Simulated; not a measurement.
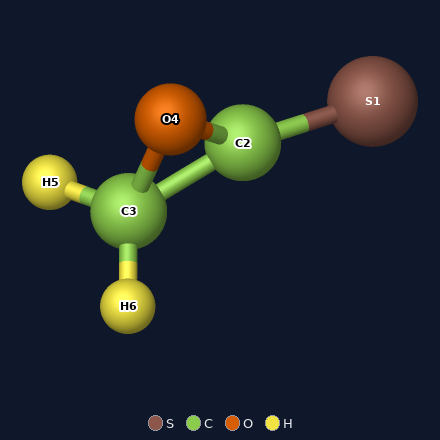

The system is C₂H₂OS (SMILES S=C1CO1) with the probe Cu+; the picture shows it without the atoms that are moved over the map. 
- The probe is moved over the plane through the molecule's long axis and the normal of its main plane.
- Coordinates scanned: (1) x of the probe's Cu atom; (2) z of the probe's Cu atom.
- Nothing is relaxed (molecule and probe rigid).
- Grid: 13 × 11 points; 59 points were computed and 54 follow by symmetry. At 30 points there is no value (left out of the scan, as a rule where atoms come close).
- Energies: kcal/mol, counted from the lowest grid point.
- Energies and slopes of some neighbouring points disagree (a jump in structure or state, or too coarse a mesh).
- Computed with an electronic-structure code, RKS PBE0-D4/def2-SVP.

Range: x of the probe's Cu atom from −4.92 to 4.92 Å; z of the probe's Cu atom from −4.10 to 4.10 Å.

What landscape does the calculation give?

The lowest grid point is at x of the probe's Cu atom = 1.64 Å, z of the probe's Cu atom = −2.46 Å [nearest 1 S at 2.46 Å]. The highest grid point, x of the probe's Cu atom = −0.82 Å, z of the probe's Cu atom = −1.64 Å [nearest 1 H at 1.46 Å], lies 73.7 kcal/mol above the lowest.

| z of the probe's Cu atom ↓, x of the probe's Cu atom → | −4.92 | −4.10 | −3.28 | −2.46 | −1.64 | −0.82 | 0.00 | 0.82 | 1.64 | 2.46 | 3.28 | 4.10 | 4.92 |
| --- | --- | --- | --- | --- | --- | --- | --- | --- | --- | --- | --- | --- | --- |
| 4.10 | 38.3 | 38.6 | 38.7 | 38.5 | 38.2 | 37.2 | 35.1 | 32.4 | 30.6 | 30.4 | 31.4 | 32.6 | 33.3 |
| 3.28 | 38.6 | 38.7 | 38.2 | 37.3 | 36.1 | 33.9 | 29.3 | 23.2 | 19.5 | 20.4 | 24.6 | 29.0 | 31.8 |
| 2.46 | 38.7 | 38.0 | 35.7 | 32.1 | 30.0 | 26.2 | 17.7 | 6.6 | 0.0 | 2.2 | 11.7 | 22.4 | 29.2 |
| 1.64 | 38.5 | 36.4 | 31.0 | 32.4 | – | 73.7 | – | 34.3 | – | – | 0.0 | 13.8 | 25.8 |
| 0.82 | 38.1 | 34.7 | 27.3 | 68.6 | – | – | – | – | – | – | – | 8.0 | 23.0 |
| 0.00 | 37.9 | 34.1 | 26.5 | – | – | – | – | – | – | – | – | 7.0 | 21.9 |
| −0.82 | 38.1 | 34.7 | 27.3 | 68.6 | – | – | – | – | – | – | – | 8.0 | 23.0 |
| −1.64 | 38.5 | 36.4 | 31.0 | 32.4 | – | 73.7 | – | 34.3 | – | – | 0.0 | 13.8 | 25.8 |
| −2.46 | 38.7 | 38.0 | 35.7 | 32.1 | 30.0 | 26.2 | 17.7 | 6.6 | 0.0 | 2.2 | 11.7 | 22.4 | 29.2 |
| −3.28 | 38.6 | 38.7 | 38.2 | 37.3 | 36.1 | 33.9 | 29.3 | 23.2 | 19.5 | 20.4 | 24.6 | 29.0 | 31.8 |
| −4.10 | 38.3 | 38.6 | 38.7 | 38.5 | 38.2 | 37.2 | 35.1 | 32.4 | 30.6 | 30.4 | 31.4 | 32.6 | 33.3 |

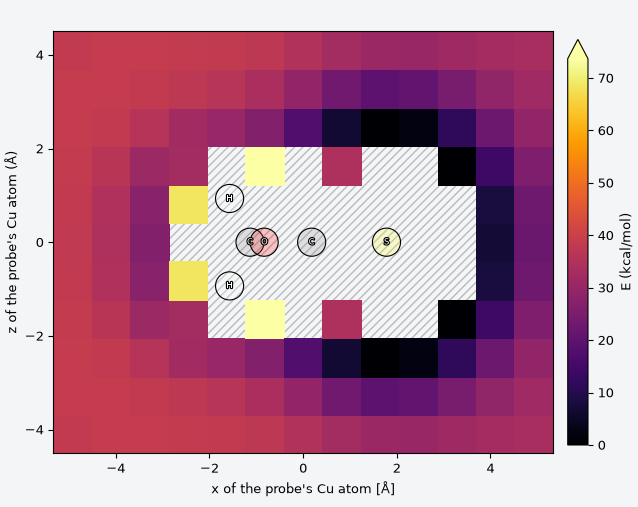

The picture shows one coloured cell a grid point, labelled circles for the molecule's atoms, projected on the plane, one colour for all values above the top of the scale, hatched blanks where no value was computed.

Each point was launched as `dft run input.yaml --threads 1 --pin off --max-ram 2560MiB --backend cpu --events-out ev --progress --plain --runs-dir out`. Time for the 59 points that were run: 4.2 min on 1 thread of Intel(R) Xeon(R) 6975P-C (Granite Rapids) (shared host).
